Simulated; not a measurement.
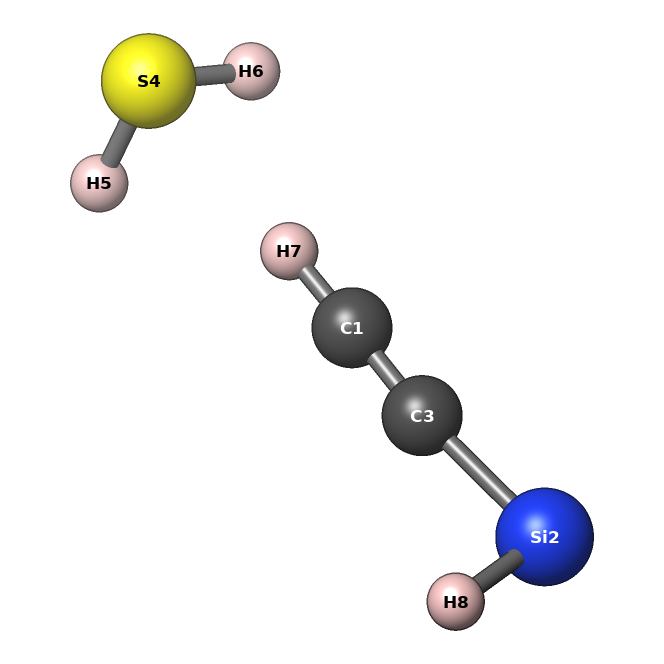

Numbered structure. The geometry was computed by an optimisation with PBE-D4/def2-SVP. No frequency run is at hand to confirm it as a minimum.

List the bonds and their lengths.

```tsv
bond	length (Å)
C1–C3	1.240
C1–H7	1.091
Si2–C3	1.841
Si2–H8	1.548
S4–H5	1.362
S4–H6	1.362
```

Timing: the run behind this (8 atoms in its input) took 60 s (wall time) on 2 threads of Arm Neoverse V2. The host was shared, and the program was a development build.
